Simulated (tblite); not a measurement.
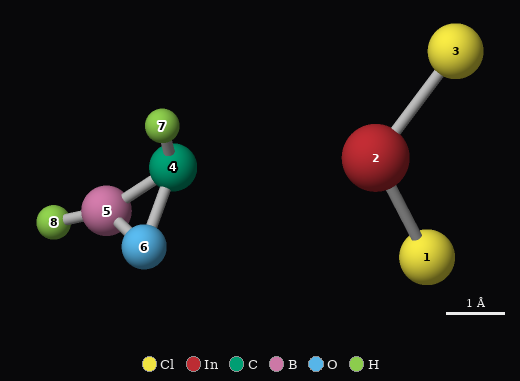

The starting structure (ball-and-stick view, seen at a tilt; atoms are numbered from 1 in the order of the input). Sticks mark near contacts.

Run report: CH2BCl2InO, geometry relaxation (part 1 of 2)

System: CH2BCl2InO.
Method: GFN2-xTB, R-SCC, ALPB solvent benzaldehyde (tblite 0.8.0).

A bond length was changed on purpose from its optimised value.

What the program printed
```
Step[ FC]     Time          Energy          fmax
BFGSLineSearch:    0[  0] 17:33:00     -511.684292       2.2760
BFGSLineSearch:    1[  2] 17:33:00     -511.973755       1.4215
BFGSLineSearch:    2[  4] 17:33:00     -512.066389       1.9234
BFGSLineSearch:    3[  6] 17:33:00     -512.179112       1.4456
BFGSLineSearch:    4[  8] 17:33:00     -512.249777       0.6891
BFGSLineSearch:    5[ 10] 17:33:00     -512.284633       0.8270
BFGSLineSearch:    6[ 11] 17:33:00     -512.411223       1.3050
BFGSLineSearch:    7[ 12] 17:33:00     -512.586308       1.2556
BFGSLineSearch:    8[ 13] 17:33:00     -512.752295       1.1722
BFGSLineSearch:    9[ 14] 17:33:00     -512.908200       2.0283
BFGSLineSearch:   10[ 16] 17:33:00     -513.222296       2.4940
BFGSLineSearch:   11[ 17] 17:33:00     -513.423982       0.9794
BFGSLineSearch:   12[ 18] 17:33:00     -513.602099       1.3445
BFGSLineSearch:   13[ 19] 17:33:00     -513.700791       0.5174
BFGSLineSearch:   14[ 20] 17:33:00     -513.736767       0.2566
BFGSLineSearch:   15[ 21] 17:33:00     -513.757756       0.2146
BFGSLineSearch:   16[ 22] 17:33:00     -513.765265       0.1476
BFGSLineSearch:   17[ 23] 17:33:00     -513.768578       0.3156
BFGSLineSearch:   18[ 24] 17:33:00     -513.771233       0.1529
BFGSLineSearch:   19[ 25] 17:33:00     -513.773286       0.0518
BFGSLineSearch:   20[ 26] 17:33:00     -513.774275       0.0368
BFGSLineSearch:   21[ 27] 17:33:00     -513.774996       0.0509
BFGSLineSearch:   22[ 28] 17:33:00     -513.775621       0.0432
BFGSLineSearch:   23[ 30] 17:33:00     -513.776756       0.0663
BFGSLineSearch:   24[ 32] 17:33:00     -513.779144       0.1108
BFGSLineSearch:   25[ 33] 17:33:00     -513.780850       0.0854
BFGSLineSearch:   26[ 34] 17:33:00     -513.781970       0.0543
BFGSLineSearch:   27[ 36] 17:33:00     -513.782874       0.0859
BFGSLineSearch:   28[ 38] 17:33:00     -513.784263       0.0456
BFGSLineSearch:   29[ 39] 17:33:00     -513.784919       0.1191
BFGSLineSearch:   30[ 41] 17:33:00     -513.786414       0.0508
BFGSLineSearch:   31[ 43] 17:33:00     -513.787663       0.1292
BFGSLineSearch:   32[ 45] 17:33:00     -513.789620       0.0945
BFGSLineSearch:   33[ 46] 17:33:00     -513.790529       0.0713
BFGSLineSearch:   34[ 47] 17:33:00     -513.790848       0.0226
BFGSLineSearch:   35[ 48] 17:33:00     -513.790948       0.0193
BFGSLineSearch:   36[ 49] 17:33:00     -513.791034       0.0126
BFGSLineSearch:   37[ 50] 17:33:00     -513.791127       0.0120
BFGSLineSearch:   38[ 51] 17:33:00     -513.791250       0.0300
BFGSLineSearch:   39[ 53] 17:33:00     -513.791564       0.0671
BFGSLineSearch:   40[ 55] 17:33:00     -513.792085       0.0972
BFGSLineSearch:   41[ 56] 17:33:00     -513.792393       0.0480
BFGSLineSearch:   42[ 57] 17:33:00     -513.792499       0.0132
BFGSLineSearch:   43[ 58] 17:33:00     -513.792516       0.0043
converged: True after 43 steps
Potential energy: -18.881527 Eh
Dipole: 5.3594 D
Charges: [-0.2101  0.2409 -0.2121 -0.0168  0.344  -0.2638  0.1042  0.0137]
Final positions (angstrom):
Cl    -0.716814    -3.569175     0.571019
In     0.907129    -1.896809     0.472170
Cl     2.895797    -2.590561     1.488605
C      0.414528     0.234470    -0.089043
B     -0.937113     0.656524    -0.607924
O     -0.759235     0.570582     0.697830
H      1.255572     0.895144     0.106489
H     -1.734780     0.931482    -1.387149
largest displacement 1.1466 angstrom
```

Trajectory as extended XYZ (Å, eV, eV/Å), 44 frames, from step=0 to step=43
```
8
Properties=species:S:1:pos:R:3:forces:R:3 step=0 energy=-511.68429
Cl   -0.3956   -4.4931    1.1691   -0.3855  -0.5137   0.0842
In    1.1582   -2.7904    0.9384   -0.4178   1.5230  -0.3719
Cl    3.3510   -3.4827    1.2278    0.5814  -0.2489   0.1009
C     0.1643    0.7861   -0.0006   -1.9428   1.1303  -0.3581
B    -1.0240    1.1365   -0.8688   -0.2546  -0.6304  -0.6291
O    -1.2096    1.2280    0.4426    1.9314  -0.4268  -0.0780
H     0.9226    1.5393    0.2046    0.0602  -0.6911   0.6497
H    -1.6418    1.3080   -1.8611    0.4276  -0.1424   0.6023
8
Properties=species:S:1:pos:R:3:forces:R:3 step=1 energy=-511.97375
Cl   -0.4080   -4.5096    1.1718   -0.2021  -0.3247   0.0608
In    1.1448   -2.7416    0.9265   -0.3290   1.1923  -0.3094
Cl    3.3697   -3.4906    1.2310    0.3205  -0.1775   0.0695
C     0.1019    0.8224   -0.0121    1.2676   0.6432  -0.0032
B    -1.0322    1.1163   -0.8890   -0.4898  -0.4095  -0.7866
O    -1.1476    1.2143    0.4401   -0.2272   0.0835   0.7594
H     0.9245    1.5171    0.2255   -0.1585  -0.9780   0.3986
H    -1.6281    1.3034   -1.8418   -0.1815  -0.0293  -0.1890
8
Properties=species:S:1:pos:R:3:forces:R:3 step=2 energy=-512.06639
Cl   -0.4168   -4.5228    1.1741   -0.0512  -0.1195   0.0308
In    1.1325   -2.6969    0.9151   -0.2410   0.8708  -0.2428
Cl    3.3834   -3.4975    1.2338    0.0917  -0.0801   0.0347
C     0.1130    0.8496   -0.0158   -0.5664   0.0208  -0.7205
B    -1.0467    1.0998   -0.9146    0.7544  -0.4835   1.7019
O    -1.1334    1.2120    0.4578   -0.0812  -0.0935  -0.5194
H     0.9213    1.4862    0.2418    0.7542  -0.1946   0.5853
H    -1.6281    1.3013   -1.8402   -0.6604   0.0797  -0.8700
8
Properties=species:S:1:pos:R:3:forces:R:3 step=3 energy=-512.17911
Cl   -0.4295   -4.5432    1.1781    0.1552   0.1905  -0.0179
In    1.1091   -2.6122    0.8928   -0.1092   0.3647  -0.1391
Cl    3.4035   -3.5088    1.2383   -0.2368   0.0910  -0.0215
C     0.1208    0.8844   -0.0420   -0.5989  -0.5552  -0.0519
B    -1.0431    1.0639   -0.8958   -0.8089   0.2200  -0.5609
O    -1.1246    1.2077    0.4678    0.1459  -0.2046  -0.4034
H     0.9398    1.4385    0.2807    1.2593   0.2082   0.6787
H    -1.6508    1.3013   -1.8680    0.1935  -0.3146   0.5160
8
Properties=species:S:1:pos:R:3:forces:R:3 step=4 energy=-512.24978
Cl   -0.4313   -4.5487    1.1799    0.2340   0.3614  -0.0474
In    1.0911   -2.5478    0.8743   -0.0417   0.1074  -0.0887
Cl    3.4068   -3.5125    1.2403   -0.3918   0.1910  -0.0527
C     0.1196    0.8850   -0.0592    0.3340   0.2583   0.4932
B    -1.0683    1.0495   -0.9016   -0.2164   0.2622  -0.1406
O    -1.1244    1.2005    0.4635    0.2943  -0.2556  -0.5060
H     0.9937    1.4144    0.3273   -0.2876  -0.6245  -0.0465
H    -1.6621    1.2913   -1.8726    0.0751  -0.3002   0.3887
8
Properties=species:S:1:pos:R:3:forces:R:3 step=5 energy=-512.28463
Cl   -0.4233   -4.5377    1.1790    0.2324   0.3863  -0.0535
In    1.0810   -2.5137    0.8623   -0.0278   0.0757  -0.0794
Cl    3.3936   -3.5072    1.2393   -0.4068   0.2113  -0.0591
C     0.1279    0.8937   -0.0526    0.2298  -0.1216  -0.2004
B    -1.0809    1.0508   -0.8965    0.4450   0.0756  -0.6550
O    -1.1150    1.1876    0.4390   -0.2562   0.0296   0.7858
H     1.0102    1.3813    0.3478   -0.2014  -0.4087   0.0273
H    -1.6685    1.2768   -1.8662   -0.0149  -0.2481   0.2341
8
Properties=species:S:1:pos:R:3:forces:R:3 step=6 energy=-512.41122
Cl   -0.3795   -4.4708    1.1712    0.1555   0.3743  -0.0567
In    1.0528   -2.4191    0.8239   -0.0291   0.0592  -0.0950
Cl    3.3191   -3.4722    1.2307   -0.3400   0.2416  -0.0614
C     0.1306    0.8979   -0.0704    1.1990  -0.2371   0.4572
B    -1.0488    1.0574   -0.9146    0.1404  -0.0329  -0.1858
O    -1.1051    1.1537    0.4370   -0.2640   0.0355   0.5752
H     1.0468    1.2683    0.4080   -0.6007  -0.3845  -0.2794
H    -1.6909    1.2166   -1.8338   -0.2613  -0.0561  -0.3541
8
Properties=species:S:1:pos:R:3:forces:R:3 step=7 energy=-512.58631
Cl   -0.2958   -4.3238    1.1525   -0.0437   0.2622  -0.0561
In    1.0038   -2.2594    0.7510   -0.0919   0.2022  -0.1558
Cl    3.1662   -3.3888    1.2103   -0.1187   0.2664  -0.0502
C     0.1648    0.8483   -0.0531    1.1162  -0.5339   0.2138
B    -0.9960    1.0613   -0.9359    0.0209  -0.2942   0.6082
O    -1.0639    1.0877    0.4506   -0.4698   0.1319  -0.1431
H     1.0906    1.0917    0.4912   -0.6881  -0.0978  -0.4956
H    -1.7447    1.1146   -1.8145    0.2751   0.0630   0.0788
8
Properties=species:S:1:pos:R:3:forces:R:3 step=8 energy=-512.75230
Cl   -0.2171   -4.1558    1.1290   -0.3336   0.1532  -0.0601
In    0.9480   -2.0868    0.6666   -0.1465   0.2748  -0.2187
Cl    3.0054   -3.2829    1.1857    0.1452   0.3558  -0.0489
C     0.2224    0.7420   -0.0468   -0.4269  -0.8512   0.2241
B    -0.9395    1.0424   -0.9252   -0.1069  -0.5688   1.0193
O    -1.0477    1.0314    0.4488    0.5259   0.0029  -0.5607
H     1.1010    0.9293    0.5424   -0.0296   0.4060  -0.2021
H    -1.7474    1.0120   -1.7486    0.3724   0.2274  -0.1530
8
Properties=species:S:1:pos:R:3:forces:R:3 step=9 energy=-512.90820
Cl   -0.1780   -3.9965    1.1033   -0.6054   0.1203  -0.0887
In    0.8883   -1.9188    0.5760   -0.1468  -0.1581  -0.1018
Cl    2.8777   -3.1594    1.1598    0.3448   0.5188  -0.0812
C     0.2655    0.5896   -0.0176   -1.6186  -1.0084  -0.6908
B    -0.9034    0.9821   -0.8975    0.2918  -0.6193   1.3769
O    -0.9992    0.9917    0.4593    0.3260  -0.1448  -0.4669
H     1.0939    0.8032    0.5715    1.1273   1.0261   0.3887
H    -1.7199    0.9398   -1.7027    0.2809   0.2654  -0.3362
8
Properties=species:S:1:pos:R:3:forces:R:3 step=10 energy=-513.22230
Cl   -0.2942   -3.8309    1.0584   -0.6163  -0.1728  -0.0623
In    0.8263   -1.8912    0.4959    0.0589  -0.2155   0.4145
Cl    2.8568   -2.9278    1.1169    0.2398   0.4069  -0.1373
C     0.3106    0.2946    0.0232   -2.3947   0.4023  -0.5687
B    -0.9063    0.8139   -0.7823    1.2282  -0.2503   0.3584
O    -0.9486    0.9730    0.4998    0.2625  -1.1434   0.7655
H     1.0396    0.8446    0.5157    1.6815   0.8224   0.1744
H    -1.5590    0.9554   -1.6756   -0.4598   0.1504  -0.9446
8
Properties=species:S:1:pos:R:3:forces:R:3 step=11 energy=-513.42398
Cl   -0.4195   -3.9229    1.0598   -0.2321  -0.0020  -0.0663
In    0.8602   -2.0293    0.5684   -0.1403   0.7069   0.1906
Cl    2.9825   -2.9204    1.1145   -0.0015   0.2083  -0.0960
C     0.2650    0.3237    0.0599   -0.3036   0.6595   0.2892
B    -0.9257    0.7776   -0.7624    0.0749   0.2567  -0.5278
O    -0.9707    0.9425    0.5425    0.0394  -0.9735   0.0997
H     1.0401    1.0127    0.4073    0.3893  -0.6471  -0.2869
H    -1.5069    1.0476   -1.7381    0.1739  -0.2088   0.3976
8
Properties=species:S:1:pos:R:3:forces:R:3 step=12 energy=-513.60210
Cl   -0.4595   -3.8506    1.0376   -0.0305   0.3828  -0.1409
In    0.8077   -1.8682    0.5469    0.0205  -0.6919   0.3312
Cl    2.9365   -2.8136    1.0864   -0.1267   0.3227  -0.1075
C     0.2597    0.3378    0.0889    1.3180  -0.2604  -0.0519
B    -0.8864    0.7486   -0.7652   -0.7040   0.4210  -0.2846
O    -0.9724    0.7841    0.5756   -0.5415  -0.0107  -0.2697
H     1.1454    0.8952    0.4173   -0.2860   0.0038  -0.1020
H    -1.5059    0.9983   -1.7355    0.3502  -0.1673   0.6254
8
Properties=species:S:1:pos:R:3:forces:R:3 step=13 energy=-513.70079
Cl   -0.4834   -3.7832    1.0157   -0.2465   0.0036  -0.0386
In    0.7955   -1.8915    0.5648   -0.0399  -0.0737   0.1166
Cl    2.9099   -2.7354    1.0654    0.1800   0.1411  -0.0160
C     0.2877    0.2845    0.0835    0.4930   0.0994  -0.1214
B    -0.8779    0.7491   -0.7456   -0.1726  -0.0026  -0.0516
O    -0.9766    0.7356    0.5781   -0.0534  -0.0895  -0.0714
H     1.1445    0.8909    0.3977   -0.2274  -0.0890  -0.0102
H    -1.4745    0.9816   -1.7076    0.0668   0.0106   0.1927
8
Properties=species:S:1:pos:R:3:forces:R:3 step=14 energy=-513.73677
Cl   -0.5437   -3.7590    1.0006   -0.1947  -0.0024  -0.0168
In    0.7820   -1.8974    0.5861    0.0557  -0.0237   0.0443
Cl    2.9321   -2.6739    1.0524    0.1037   0.0999  -0.0017
C     0.3130    0.2624    0.0641    0.1489   0.1607   0.0255
B    -0.8797    0.7312   -0.7288    0.0468  -0.0619  -0.2446
O    -0.9726    0.6860    0.5817    0.1216  -0.0972   0.2031
H     1.1446    0.8975    0.3852   -0.1722  -0.1340   0.0093
H    -1.4507    0.9847   -1.6892   -0.1098   0.0586  -0.0191
8
Properties=species:S:1:pos:R:3:forces:R:3 step=15 energy=-513.75776
Cl   -0.6179   -3.7259    0.9827   -0.1079   0.0115   0.0027
In    0.7776   -1.9039    0.6080    0.0213   0.0177  -0.0661
Cl    2.9535   -2.5977    1.0379    0.1331   0.0170   0.0403
C     0.3369    0.2435    0.0506   -0.0936   0.0254   0.0250
B    -0.8726    0.7080   -0.7235    0.1204  -0.1069   0.1420
O    -0.9579    0.6222    0.5924    0.0997   0.0362  -0.1562
H     1.1463    0.8934    0.3782   -0.0160  -0.0565   0.0668
H    -1.4408    0.9920   -1.6743   -0.1571   0.0556  -0.0545
8
Properties=species:S:1:pos:R:3:forces:R:3 step=16 energy=-513.76526
Cl   -0.6591   -3.7098    0.9755   -0.0299   0.0626  -0.0055
In    0.7780   -1.9071    0.6091    0.0678  -0.0836  -0.0320
Cl    2.9770   -2.5648    1.0367    0.0366   0.0133   0.0303
C     0.3471    0.2320    0.0474   -0.1119   0.0265   0.0239
B    -0.8666    0.6885   -0.7237    0.0226   0.0425  -0.1395
O    -0.9495    0.6056    0.5882    0.0310   0.0032   0.0335
H     1.1460    0.8879    0.3837    0.0443  -0.0430   0.0439
H    -1.4478    0.9993   -1.6650   -0.0605  -0.0214   0.0456
8
Properties=species:S:1:pos:R:3:forces:R:3 step=17 energy=-513.76858
Cl   -0.6846   -3.6992    0.9723    0.0009   0.0549  -0.0019
In    0.7891   -1.9219    0.6091    0.0316   0.0582  -0.0790
Cl    3.0001   -2.5536    1.0424    0.0039  -0.0021   0.0309
C     0.3495    0.2387    0.0433   -0.1671  -0.2673  -0.0155
B    -0.8605    0.6882   -0.7342   -0.0166   0.0566  -0.0539
O    -0.9466    0.6013    0.5790    0.0021   0.0119   0.0628
H     1.1470    0.8761    0.3951    0.1791   0.1095   0.0818
H    -1.4689    1.0021   -1.6551   -0.0339  -0.0216  -0.0251
8
Properties=species:S:1:pos:R:3:forces:R:3 step=18 energy=-513.77123
Cl   -0.7078   -3.6692    0.9659    0.0206   0.0485  -0.0053
In    0.7949   -1.9185    0.5949    0.0449  -0.1050  -0.0126
Cl    3.0093   -2.5266    1.0458   -0.0155  -0.0101   0.0254
C     0.3511    0.2167    0.0493   -0.0658   0.0623  -0.1231
B    -0.8509    0.6840   -0.7386   -0.0372   0.0052   0.1443
O    -0.9406    0.5888    0.5783   -0.0704   0.0170  -0.0554
H     1.1515    0.8592    0.4041    0.0714   0.0131   0.0111
H    -1.4824    0.9972   -1.6478    0.0520  -0.0309   0.0156
8
Properties=species:S:1:pos:R:3:forces:R:3 step=19 energy=-513.77329
Cl   -0.6974   -3.6727    0.9682    0.0012   0.0307  -0.0040
In    0.7984   -1.9206    0.5915    0.0130  -0.0250  -0.0273
Cl    3.0053   -2.5381    1.0493    0.0109  -0.0112   0.0275
C     0.3471    0.2230    0.0470   -0.0142   0.0159  -0.0472
B    -0.8576    0.6879   -0.7349   -0.0144   0.0150   0.0313
O    -0.9450    0.5962    0.5798   -0.0237  -0.0076   0.0232
H     1.1529    0.8608    0.4026    0.0150  -0.0019  -0.0044
H    -1.4788    0.9952   -1.6514    0.0122  -0.0160   0.0010
8
Properties=species:S:1:pos:R:3:forces:R:3 step=20 energy=-513.77427
Cl   -0.6986   -3.6649    0.9674   -0.0107   0.0093  -0.0021
In    0.8027   -1.9228    0.5834    0.0190   0.0145  -0.0279
Cl    3.0086   -2.5394    1.0554    0.0002  -0.0094   0.0235
C     0.3453    0.2244    0.0435    0.0125   0.0061  -0.0004
B    -0.8621    0.6906   -0.7316    0.0033   0.0022   0.0138
O    -0.9465    0.5951    0.5826    0.0110  -0.0181   0.0183
H     1.1551    0.8569    0.4029   -0.0242  -0.0047  -0.0203
H    -1.4794    0.9918   -1.6517   -0.0110   0.0001  -0.0049
8
Properties=species:S:1:pos:R:3:forces:R:3 step=21 energy=-513.77500
Cl   -0.7069   -3.6521    0.9651    0.0010   0.0082  -0.0053
In    0.8109   -1.9249    0.5720   -0.0099   0.0236  -0.0203
Cl    3.0130   -2.5358    1.0640    0.0036  -0.0154   0.0228
C     0.3452    0.2231    0.0395    0.0324   0.0078   0.0284
B    -0.8656    0.6913   -0.7277    0.0046  -0.0066  -0.0054
O    -0.9458    0.5891    0.5862    0.0293  -0.0271   0.0069
H     1.1565    0.8522    0.4024   -0.0407  -0.0003  -0.0306
H    -1.4821    0.9887   -1.6495   -0.0203   0.0097   0.0036
8
Properties=species:S:1:pos:R:3:forces:R:3 step=22 energy=-513.77562
Cl   -0.7146   -3.6375    0.9616   -0.0025  -0.0067  -0.0054
In    0.8163   -1.9265    0.5599    0.0117   0.0305  -0.0073
Cl    3.0175   -2.5327    1.0742   -0.0167  -0.0146   0.0166
C     0.3465    0.2214    0.0356    0.0316   0.0035   0.0292
B    -0.8681    0.6904   -0.7238   -0.0016  -0.0133  -0.0029
O    -0.9434    0.5799    0.5902    0.0276  -0.0244  -0.0213
H     1.1569    0.8500    0.3998   -0.0274   0.0110  -0.0262
H    -1.4859    0.9866   -1.6456   -0.0227   0.0140   0.0174
8
Properties=species:S:1:pos:R:3:forces:R:3 step=23 energy=-513.77676
Cl   -0.7338   -3.6026    0.9515    0.0336   0.0116  -0.0202
In    0.8367   -1.9268    0.5280   -0.0175  -0.0074   0.0338
Cl    3.0227   -2.5307    1.1058   -0.0225  -0.0208   0.0091
C     0.3533    0.2181    0.0239   -0.0176   0.0009  -0.0034
B    -0.8742    0.6855   -0.7147   -0.0082  -0.0272   0.0048
O    -0.9349    0.5524    0.5986    0.0220  -0.0187  -0.0596
H     1.1564    0.8515    0.3889    0.0345   0.0439  -0.0008
H    -1.5011    0.9842   -1.6300   -0.0242   0.0179   0.0363
```

Run time: the tblite run behind this (8 atoms in its input) took 0.8 s (wall time) on one thread of AMD EPYC 9R45 (Zen 5). The host was shared with other jobs.
